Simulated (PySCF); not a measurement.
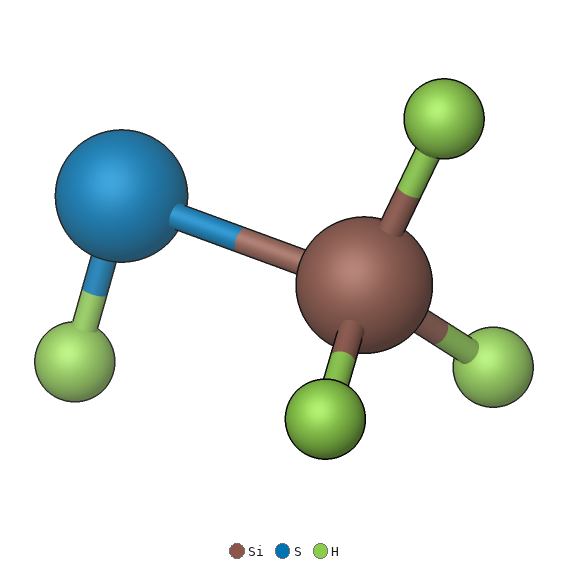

The geometry was computed by an optimisation with PBE0-D4/def2-TZVP. No frequency run is at hand to confirm it as a minimum.

Q: Give the formula.

A: H₄SSi, 6 atoms: 4 hydrogen, 1 sulfur and 1 silicon.

Q: How many sets of symmetry-equivalent atoms are there?

A: 5: 1 Si, 1 S, 2 H, 1 H, 1 H.

Q: How many bonds of each kind are drawn?

A: 3 Si–H, 1 S–Si, 1 S–H. Sticks follow a distance rule.

The PBE0-D4/def2-TZVP relaxation behind this (6 atoms in its input) took 9.2 s (wall time) on 4 threads of Arm Neoverse V2. The host was shared with other jobs, which can slow a run.
